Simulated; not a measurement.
# Sn2SeO (built on the sites of a database entry of SnSe): a soft mode frozen in, part 2 of 3

Wanted: the energy along a soft mode of Sn2SeO (built on the sites of a database entry of SnSe) and the structure at the end.

DFT LDA, scalar-relativistic, plane waves, PAW.

So far. Step 4 (The mode frozen in, largest atomic shift 0.6 Å): The run ends at a pressure of 0.71 GPa, with forces up to 0.86 eV/Å. Step 5 (Energy along the mode, all amplitudes (two of the runs …): The lowest of the steps tried is the last one, at 0.6 Å, 73.1 meV/atom below the parent; the bottom of the well need not coincide with a step.

The structure was built from a prototype and need not be the compound's stable phase.

### 6. Relaxation from the frozen mode

Starting from the lowest point found, all atoms and the cell are let go, so that strain and other modes of the same symmetry can join in.

input.yaml

```yaml
crystal:
  lattice:
    - [1.9848302533, -5.3535176757, 0.0]
    - [1.9848302533, 5.3535176757, 0.0]
    - [0.0, 0.0, 3.8965696267]
  atoms:
    - { symbol: Sn, position: [0.8859245316, 0.1140754684, 0.2874418256] }
    - { symbol: Sn, position: [0.1467730621, 0.8532269379, 0.7442458248] }
    - { symbol: Se, position: [0.6299681495, 0.3700318505, 0.2335624538] }
    - { symbol: O, position: [0.3373342566, 0.6626657434, 0.5960184066] }
kpoints:
  mp_grid: { grid: [12, 12, 12] }
hamiltonian:
  xc: lda
scf:
  occupations: { method: methfessel_paxton, width: 0.2 }
output:
  forces: true
  stress: true
  eigenvalues: true
relax:
  adjacent_minimum: "off"
  f_tol: 0.002
  max_steps: 120
  cell: { stress_tol: 0.03 }
```

The run is started by

```console
> dft run input.yaml --threads 8 --pin off --max-ram 14336MiB --backend cpu --events-out ev --progress --plain --runs-dir out
```

Numbers of over 12 decimals in the logs are rounded to 6 here.

The log of the run:

```text
[...]
Crystal: 4 atoms, lattice volume = 82.809 Å³
Basis set: ecut = 420 eV, 1635 PW (Γ)
Bands: 30, of which v1, the nominal top of the filled ones, is band 25 counted from 1 (24 counted from 0)
Symmetry: 2 space group operations
[...]
k-points: 476 of 1728 (time reversal used)
[...]
SCF iter   1: F=—  HF=-17697.439428 eV  |F-HF|=—  |Δ(HF+E_count)|=         —  Δρ=1.38e-2  dr2=1.59e-1  ethr=1.77e-3  ⟨swp⟩=6.3  Hψ=63054  notcnv=0
[...]
SCF iter   9: F=-17697.405107 eV  HF=-17697.405107 eV  |F-HF|=3.13e-9  |Δ(HF+E_count)|=   2.91e-8  S|Δr|=    0.00e0  Δρ=2.47e-6  dr2=6.12e-9  ethr=2.00e-10  ⟨swp⟩=7.4  Hψ=56673  notcnv=0
[...]
SCF 1 converged in 9 iterations: F = -17697.405107 eV  dr2 = 6.12e-9
[...]
relax step   1: F+E_penalty+E_count = -17697.40510734 eV  Δ(F+E_penalty+E_count) = +0.000e0 eV  max|allowed force component| = 8.500e-1 eV/Å  Δτ_max = 0.0000 Å  P = +0.709 GPa  Ω = 82.809 Å³  (9 SCF iters, dr2 threshold 1.00e-7 eV, accepted)
Crystal: 4 atoms, lattice volume = 86.259 Å³
Basis set: ecut = 420 eV, 1691 PW (Γ)
[...]
iter 1 solved again at ethr=1.71e-4 eV; its pass at ethr=3.10e-3 eV (dr2=8.54e-2 eV) is discarded
[...]
SCF iter   9: F=-17697.642197 eV  HF=-17697.642197 eV  |F-HF|=1.90e-8  |Δ(HF+E_count)|=   2.37e-8  S|Δr|=    0.00e0  Δρ=4.21e-6  dr2=3.52e-8  ethr=8.00e-10  ⟨swp⟩=5.3  Hψ=49175  notcnv=0
[...]
SCF 2 converged in 9 iterations: F = -17697.642197 eV  dr2 = 3.52e-8
relax step   2: F+E_penalty+E_count = -17697.64219737 eV  Δ(F+E_penalty+E_count) = -2.371e-1 eV  max|allowed force component| = 3.761e-1 eV/Å  Δτ_max = 0.1948 Å  P = -0.490 GPa  Ω = 86.259 Å³  energy of the carried Pulay correction = -5.394e-3 eV  (9 SCF iters, dr2 threshold 4.00e-7 eV, accepted)
Crystal: 4 atoms, lattice volume = 87.539 Å³
Basis set: ecut = 420 eV, 1733 PW (Γ)
[...]
SCF iter   7: F=-17697.779227 eV  HF=-17697.779228 eV  |F-HF|=1.17e-7  |Δ(HF+E_count)|=   5.90e-7  S|Δr|=    0.00e0  Δρ=1.05e-5  dr2=1.22e-7  ethr=8.00e-10  ⟨swp⟩=7.6  Hψ=79490  notcnv=0
SCF 3 converged in 7 iterations: F = -17697.779227 eV  dr2 = 1.22e-7
relax step   3: F+E_penalty+E_count = -17697.77922742 eV  Δ(F+E_penalty+E_count) = -1.370e-1 eV  max|allowed force component| = 2.945e-1 eV/Å  Δτ_max = 0.1677 Å  P = +0.250 GPa  Ω = 87.539 Å³  energy of the carried Pulay correction = -7.339e-3 eV  (7 SCF iters, dr2 threshold 4.00e-7 eV, accepted)
[... from here on, the SCF cycles and remarks between the steps are left out ...]
relax step   4: F+E_penalty+E_count = -17697.82403888 eV  Δ(F+E_penalty+E_count) = -4.481e-2 eV  max|allowed force component| = 3.077e-1 eV/Å  Δτ_max = 0.0943 Å  P = -0.398 GPa  Ω = 89.721 Å³  energy of the carried Pulay correction = -1.059e-2 eV  (7 SCF iters, dr2 threshold 4.00e-7 eV, accepted)
relax step   5: F+E_penalty+E_count = -17697.84062116 eV  Δ(F+E_penalty+E_count) = -1.658e-2 eV  max|allowed force component| = 1.210e-1 eV/Å  Δτ_max = 0.1447 Å  P = -0.771 GPa  Ω = 88.954 Å³  energy of the carried Pulay correction = -9.457e-3 eV  (7 SCF iters, dr2 threshold 4.00e-7 eV, accepted)
relax step   6: F+E_penalty+E_count = -17697.85409755 eV  Δ(F+E_penalty+E_count) = -1.348e-2 eV  max|allowed force component| = 6.403e-2 eV/Å  Δτ_max = 0.0433 Å  P = -0.007 GPa  Ω = 88.241 Å³  energy of the carried Pulay correction = -8.394e-3 eV  (6 SCF iters, dr2 threshold 4.00e-7 eV, accepted)
relax step   7: F+E_penalty+E_count = -17697.85532534 eV  Δ(F+E_penalty+E_count) = -1.228e-3 eV  max|allowed force component| = 1.360e-2 eV/Å  Δτ_max = 0.0105 Å  P = +0.082 GPa  Ω = 88.062 Å³  energy of the carried Pulay correction = -8.126e-3 eV  (5 SCF iters, dr2 threshold 3.89e-7 eV, accepted)
relax step   8: F+E_penalty+E_count = -17697.85525796 eV  Δ(F+E_penalty+E_count) = +6.738e-5 eV  max|allowed force component| = 1.266e-2 eV/Å  Δτ_max = 0.0061 Å  P = -0.037 GPa  Ω = 88.187 Å³  energy of the carried Pulay correction = -8.313e-3 eV  (6 SCF iters, dr2 threshold 5.92e-8 eV, accepted)
relax step   9: F+E_penalty+E_count = -17697.85520908 eV  Δ(F+E_penalty+E_count) = +4.888e-5 eV  max|allowed force component| = 3.971e-3 eV/Å  Δτ_max = 0.0026 Å  P = -0.013 GPa  Ω = 88.230 Å³  energy of the carried Pulay correction = -8.378e-3 eV  (5 SCF iters, dr2 threshold 1.16e-8 eV, accepted)
relax step  10: F+E_penalty+E_count = -17697.85528526 eV  Δ(F+E_penalty+E_count) = -7.618e-5 eV  max|allowed force component| = 6.086e-3 eV/Å  Δτ_max = 0.0026 Å  P = +0.009 GPa  Ω = 88.186 Å³  energy of the carried Pulay correction = -8.312e-3 eV  (6 SCF iters, dr2 threshold 2.29e-9 eV, accepted)
relax step  11: F+E_penalty+E_count = -17697.85528936 eV  Δ(F+E_penalty+E_count) = -4.097e-6 eV  max|allowed force component| = 4.698e-4 eV/Å  Δτ_max = 0.0007 Å  P = +0.001 GPa  Ω = 88.186 Å³  energy of the carried Pulay correction = -8.312e-3 eV  (5 SCF iters, dr2 threshold 2.31e-9 eV, accepted)
relax step  12: F+E_penalty+E_count = -17697.89834919 eV  Δ(F+E_penalty+E_count) = -4.306e-2 eV  max|allowed force component| = 3.530e-3 eV/Å  Δτ_max = 0.0000 Å  P = +0.520 GPa  Ω = 88.186 Å³  stress off target by 1.35e0 GPa  SCF on the basis re-selected at this cell (its energy is not comparable with the rows above)  (8 SCF iters)
relax step  13: F+E_penalty+E_count = -17697.90353753 eV  Δ(F+E_penalty+E_count) = -5.188e-3 eV  max|allowed force component| = 3.750e-2 eV/Å  Δτ_max = 0.0210 Å  P = +0.148 GPa  Ω = 89.201 Å³  energy of the carried Pulay correction = -1.702e-3 eV  (6 SCF iters, dr2 threshold 4.00e-7 eV, accepted)
relax step  14: F+E_penalty+E_count = -17697.90581035 eV  Δ(F+E_penalty+E_count) = -2.273e-3 eV  max|allowed force component| = 3.493e-2 eV/Å  Δτ_max = 0.0293 Å  P = +0.007 GPa  Ω = 89.743 Å³  energy of the carried Pulay correction = -2.708e-3 eV  (6 SCF iters, dr2 threshold 4.00e-7 eV, accepted)
relax step  15: F+E_penalty+E_count = -17697.90596321 eV  Δ(F+E_penalty+E_count) = -1.529e-4 eV  max|allowed force component| = 1.417e-2 eV/Å  Δτ_max = 0.0076 Å  P = -0.029 GPa  Ω = 89.795 Å³  energy of the carried Pulay correction = -2.806e-3 eV  (9 SCF iters, dr2 threshold 7.63e-8 eV, accepted)
relax step  16: F+E_penalty+E_count = -17697.90608996 eV  Δ(F+E_penalty+E_count) = -1.268e-4 eV  max|allowed force component| = 2.157e-3 eV/Å  Δτ_max = 0.0019 Å  P = +0.016 GPa  Ω = 89.748 Å³  energy of the carried Pulay correction = -2.726e-3 eV  (5 SCF iters, dr2 threshold 1.25e-8 eV, accepted)
relax step  17: F+E_penalty+E_count = -17697.90603692 eV  Δ(F+E_penalty+E_count) = +5.304e-5 eV  max|allowed force component| = 6.594e-4 eV/Å  Δτ_max = 0.0004 Å  P = -0.003 GPa  Ω = 89.778 Å³  energy of the carried Pulay correction = -2.781e-3 eV  (6 SCF iters, dr2 threshold 2.91e-10 eV, accepted)
relax step  18: F+E_penalty+E_count = -17697.90969960 eV  Δ(F+E_penalty+E_count) = -3.663e-3 eV  max|allowed force component| = 1.081e-3 eV/Å  Δτ_max = 0.0000 Å  P = +0.014 GPa  Ω = 89.778 Å³  stress off target by 9.97e-2 GPa  SCF on the basis re-selected at this cell (its energy is not comparable with the rows above)  (6 SCF iters)
relax step  19: F+E_penalty+E_count = -17697.90963610 eV  Δ(F+E_penalty+E_count) = +6.350e-5 eV  max|allowed force component| = 1.777e-3 eV/Å  Δτ_max = 0.0043 Å  P = +0.003 GPa  Ω = 89.878 Å³  energy of the carried Pulay correction = -1.693e-4 eV  (5 SCF iters, dr2 threshold 2.48e-8 eV, accepted)
[...]
SCF iter   6: F=-17697.909817 eV  HF=-17697.909817 eV  |F-HF|=7.28e-12  |Δ(HF+E_count)|=  5.46e-11  S|Δr|=    0.00e0  Δρ=7.94e-8  dr2=4.54e-12  ethr=1.00e-12  ⟨swp⟩=6.6  Hψ=66636  notcnv=0
SCF 20 converged in 6 iterations: F = -17697.909817 eV  dr2 = 4.54e-12
relax step  20: F+E_penalty+E_count = -17697.90981680 eV  Δ(F+E_penalty+E_count) = -1.807e-4 eV  max|allowed force component| = 1.728e-3 eV/Å  Δτ_max = 0.0000 Å  P = +0.004 GPa  Ω = 89.878 Å³  stress off target by 2.14e-2 GPa  SCF on the basis re-selected at this cell (its energy is not comparable with the rows above)  (6 SCF iters)
[...]
SCF converged after 6 iterations
[...]
Free energy (F): -17697.909817 eV
[...]
Internal energy: -17697.910415 eV  (E = F + TS)
E sigma→0 (E₀):  -17697.909966 eV
Entropy (-TS):   0.000599 eV (0.150 meV/atom)
Fermi energy:    9.073193 eV
[...]
--- Forces (eV/Å), atoms counted from 1 ---
  atom   1  Sn     0.00000000     0.00037608     0.00124868
  atom   2  Sn    -0.00000000    -0.00008984    -0.00172808
  atom   3  Se    -0.00000000    -0.00077264     0.00004485
  atom   4  O     -0.00000000     0.00048525     0.00043618
  max |Σ_I F_I| component: 1.63e-6 eV/Å
--- Stress (GPa, compression-positive) ---
       -0.001681      -0.000000      -0.000000
       -0.000000      -0.007671       0.000045
       -0.000000       0.000045       0.021360
  P = ⅓ Tr σ = 0.0040 GPa (0.040 kbar)
--- Band table (eV; the first three rows and the last of 476) ---
  k-point 0: bands = [... 21 lower, 5.2111, 6.2194, 6.9224, 7.6235, 10.6876, 12.1621, 12.6872, 13.4653, ... 1 higher]
  k-point 1: bands = [... 21 lower, 5.2733, 6.3028, 6.9520, 7.6321, 10.5832, 11.9575, 13.0288, 13.3852, ... 1 higher]
  k-point 2: bands = [... 21 lower, 5.4233, 6.4754, 7.0362, 7.6950, 10.3736, 11.7032, 13.0494, 13.1452, ... 1 higher]
  k-point 475: bands = [... 21 lower, 5.8316, 6.7154, 7.3802, 8.8344, 10.7098, 10.9472, 12.1802, 12.2362, ... 1 higher]
--- Relaxed structure (17 steps of the walk, 17 accepted, 3 SCFs on fresh bases) ---
  F+E_penalty+E_count = -17697.90981680 eV   max|allowed force component| = 1.728e-3 eV/Å   (the final SCF, on the basis selected at the relaxed cell)
  cell:  # Å, volume = 89.8780 Å³
    - [1.851578, -5.432014, 0.350609]
    - [1.851578, 5.432014, -0.350609]
    - [3.623522919091097e-17, -0.255192, 4.484546]
  atoms:
    - { symbol: Sn, position: [0.891763, 0.108237, 0.366238] }
    - { symbol: Sn, position: [0.130905, 0.869095, 0.744452] }
    - { symbol: Se, position: [0.657705, 0.342295, 0.165432] }
    - { symbol: O, position: [0.319627, 0.680373, 0.585146] }
```

Elapsed: 10 min, on 8 threads of Arm Neoverse N1, shared host; peak memory 1.3 GiB.

Step by step:

```tsv
step	energy less that of the first step (eV)	largest force component (eV/Å)	pressure (GPa)	volume (Å³)
1	0.0000	0.8500	0.71	82.81
2	-0.2371	0.3761	-0.49	86.26
3	-0.3741	0.2945	0.25	87.54
4	-0.4189	0.3077	-0.40	89.72
5	-0.4355	0.1210	-0.77	88.95
6	-0.4490	0.0640	-0.01	88.24
7	-0.4502	0.0136	0.08	88.06
8	-0.4502	0.0127	-0.04	88.19
9	-0.4501	0.0040	-0.01	88.23
10	-0.4502	0.0061	0.01	88.19
11	-0.4502	0.0005	0.00	88.19
12*	-0.4932	0.0035	0.52	88.19
13	-0.4984	0.0375	0.15	89.20
14	-0.5007	0.0349	0.01	89.74
15	-0.5009	0.0142	-0.03	89.79
16	-0.5010	0.0022	0.02	89.75
17	-0.5009	0.0007	0.00	89.78
18*	-0.5046	0.0011	0.01	89.78
19	-0.5045	0.0018	0.00	89.88
20*	-0.5047	0.0017	0.00	89.88
```

Relaxation steps marked * repeat the geometry before them on a plane-wave basis chosen anew for their cell, so energy and pressure can jump there.

The run keeps the 2 symmetry operations that it works with, so distortions that break them were not tested.

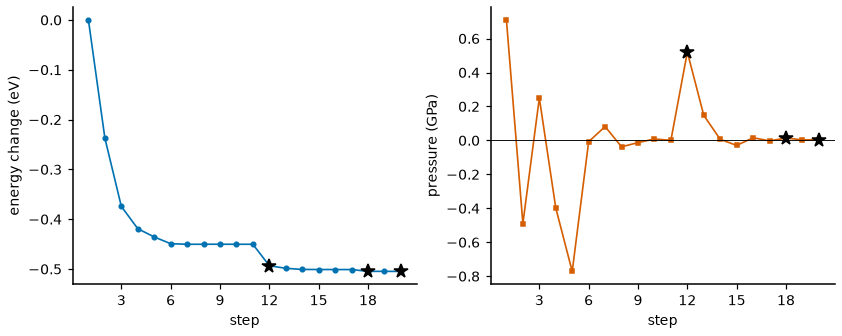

Energy and pressure along the relaxation. Stars mark steps on a basis chosen anew.

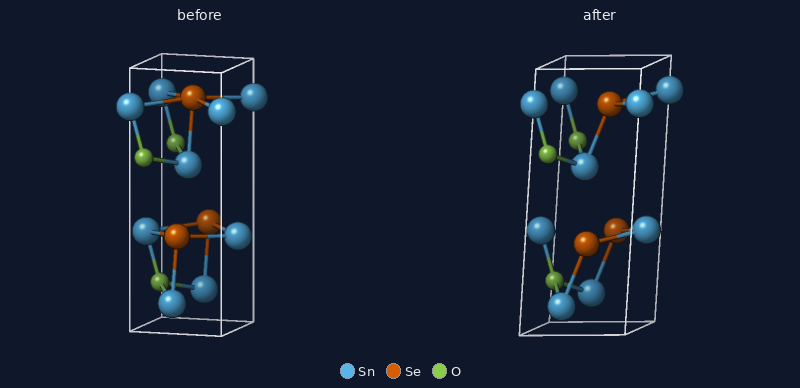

Before and after, at one scale.

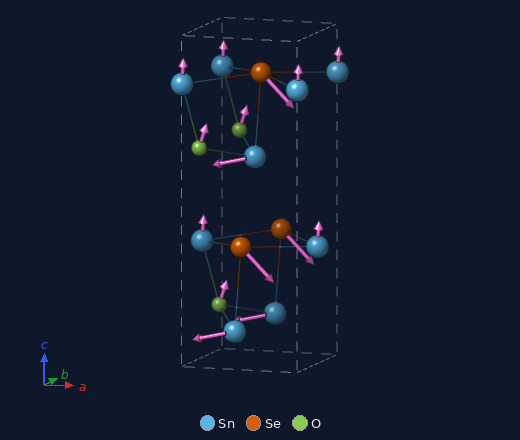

Displacements in the relaxation, exaggerated, measured against the changing cell; the longest in the cell stands for 0.40 Å. Some periodic images of atoms are drawn too.

```tsv
cell as run	before	after	change
a (Å)	5.710	5.750	+0.7 %
b (Å)	5.710	5.750	+0.7 %
c (Å)	3.897	4.492	+15.3 %
α (°)	90.00	96.58	+7.3 %
β (°)	90.00	83.42	-7.3 %
γ (°)	139.32	142.43	+2.2 %
volume (Å³/atom)	20.70	22.47	+8.5 %
```

The atoms that moved most (Å, as changes of fractional coordinates times the final cell):

```tsv
atom	dx	dy	dz	length
Se3	0.000	-0.284	-0.286	0.403
Sn1	0.000	-0.084	0.357	0.367
O4	0.000	0.195	-0.061	0.205
Sn2	0.000	0.172	-0.010	0.173
```

The relaxed structure:

```xyz
4
Lattice="1.8516 -5.4320 0.3506 1.8516 5.4320 -0.3506 0.0000 -0.2552 4.4845" Properties=species:S:1:pos:R:3 pbc="T T T"
Sn    1.8516   -4.3496    1.9171
Sn    1.8516    3.8199    3.0797
Se    1.8516   -1.7555    0.8525
O     1.8516    1.8102    2.4976
```

Numbers from this step:

```yaml
pressure: 0.004003 GPa
volume_per_atom: 22.47 Å³
gap_on_the_k_mesh: 0.3694 eV
```

The distorted start has space group Cm; the relaxation ends in Cm.

### 7. The new phase in its own primitive cell

The relaxed structure is symmetrised, reduced to its primitive cell and relaxed tightly, as its phonons need.

input.yaml

```yaml
crystal:
  lattice:
    - [5.4433173191, -1.8515777286, 0.0]
    - [5.4433173191, 1.8515777286, 0.0]
    - [-0.543515253, 0.0, 4.4587961665]
  atoms:
    - { symbol: Sn, position: [0.8917628172, 0.8917628172, 0.6337615752] }
    - { symbol: Sn, position: [0.1309045578, 0.1309045578, 0.2555477379] }
    - { symbol: Se, position: [0.657705289, 0.657705289, 0.8345683867] }
    - { symbol: O, position: [0.3196273358, 0.3196273358, 0.4148537894] }
kpoints:
  mp_grid: { grid: [8, 8, 8] }
hamiltonian:
  xc: lda
scf:
  occupations: { method: fixed }
output:
  forces: true
  stress: true
  eigenvalues: true
relax:
  adjacent_minimum: "off"
  f_tol: 0.001
  max_steps: 60
  cell: { stress_tol: 0.01 }
```

The log of the run:

```text
[...]
Crystal: 4 atoms, lattice volume = 89.878 Å³
Basis set: ecut = 420 eV, 1759 PW (Γ)
Bands: 30, of which v1, the nominal top of the filled ones, is band 25 counted from 1 (24 counted from 0)
Symmetry: 2 space group operations
[...]
k-points: 150 of 512 (time reversal used)
[...]
cell:  # Å, volume = 89.9166 Å³
    - [5.441553, -1.851469, 0.000763869]
    - [5.441553, 1.851469, 0.000763869]
    - [-0.542713, -7.8866328741239925e-19, 4.462348]
  atoms:
    - { symbol: Sn, position: [0.891788, 0.891788, 0.633549] }
    - { symbol: Sn, position: [0.130903, 0.130903, 0.255453] }
    - { symbol: Se, position: [0.657697, 0.657697, 0.834878] }
    - { symbol: O, position: [0.319612, 0.319612, 0.414852] }
[key lines of the parts left out:]
SCF converged after 6 iterations
Free energy (F): -17697.909647 eV
Fermi energy:    8.832380 eV
P = ⅓ Tr σ = 0.0026 GPa (0.026 kbar)
```

Elapsed: 65 s, on 8 threads; peak memory 0.71 GiB.

Little changed from the start: no atom moved by 0.005 Å and no cell edge by 0.1 %.

Numbers from this step:

```
pressure           : 0.002644 GPa
gap on the k-mesh  : 0.3650 eV
volume per atom    : 22.48 Å³
direct gap on mesh : 0.8441 eV
```

The largest force component left is 0.70 meV/Å and the pressure is 0.003 GPa, within the tolerances set. The cell now holds 22.48 Å³/atom.

(Part 2 of 3 ends here.)

[Logs are printed without paths, hosts, clocks, repeated set-up lines and the standing remarks that a program may print on its own settings, such as how far it seeks lower states.]

[Hosts, paths, dates, database ids (printed as entryN), source tags and the programs' standing remarks are cut or masked in the printed files.]
